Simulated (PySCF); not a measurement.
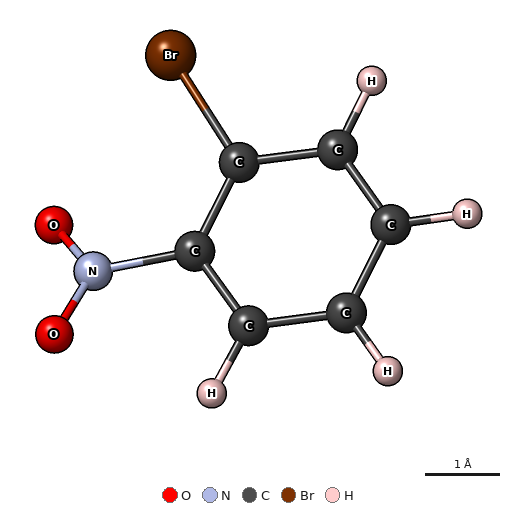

This is the input geometry for a relaxation of C6H4BrNO2. A ball-and-stick model, seen at a tilt.

The start comes from GFN2-xTB.

The calculation used PBE0-D3(BJ)/def2-SVP geometry optimisation, gas phase (PySCF).

```xyz
14

O     2.9628    0.4746    0.6101
N     2.2732   -0.3296    0.0282
O     2.6823   -1.3250   -0.5285
C     0.8448   -0.1114    0.0053
C     0.0357   -1.2300   -0.1766
C    -1.3381   -1.1055   -0.1856
C    -1.9126    0.1476   -0.0244
C    -1.1167    1.2656    0.1406
C     0.2682    1.1482    0.1627
Br    1.2879    2.7328    0.3435
H     0.5153   -2.1890   -0.3028
H    -1.9578   -1.9779   -0.3175
H    -2.9860    0.2569   -0.0307
H    -1.5598    2.2425    0.2536
```

Q: Where does the relaxation end?

A: Over 10 geometry steps the energy falls by 1.26 kcal/mol. The atom that moves furthest after the best rigid fit is O1 (0.21 Å). By element the largest moves are O 0.21 Å, Br 0.05 Å, H 0.05 Å, C 0.03 Å, N 0.02 Å. Among the contacts that change: O1–Br10 2.824 → 2.986 Å, N2–C4 1.445 → 1.469 Å, C9–Br10 1.893 → 1.876 Å, C5–H11 1.080 → 1.091 Å. Cost: 2.5 min on 1 thread of Intel(R) Xeon(R) 6975P-C, on a shared host.

The structure at the end:

```xyz
14

O     2.9613    0.3366    0.7747
N     2.2922   -0.3394    0.0316
O     2.7062   -1.2226   -0.6866
C     0.8424   -0.1051    0.0103
C     0.0412   -1.2329   -0.1596
C    -1.3417   -1.1124   -0.1614
C    -1.9197    0.1486   -0.0197
C    -1.1195    1.2776    0.1239
C     0.2734    1.1669    0.1494
Br    1.2691    2.7502    0.2982
H     0.5346   -2.1967   -0.2900
H    -1.9658   -2.0001   -0.2797
H    -3.0060    0.2609   -0.0277
H    -1.5684    2.2679    0.2147
```

After the run, drawn alike:

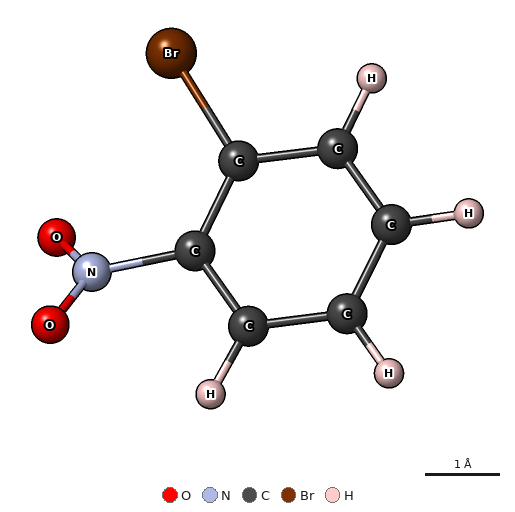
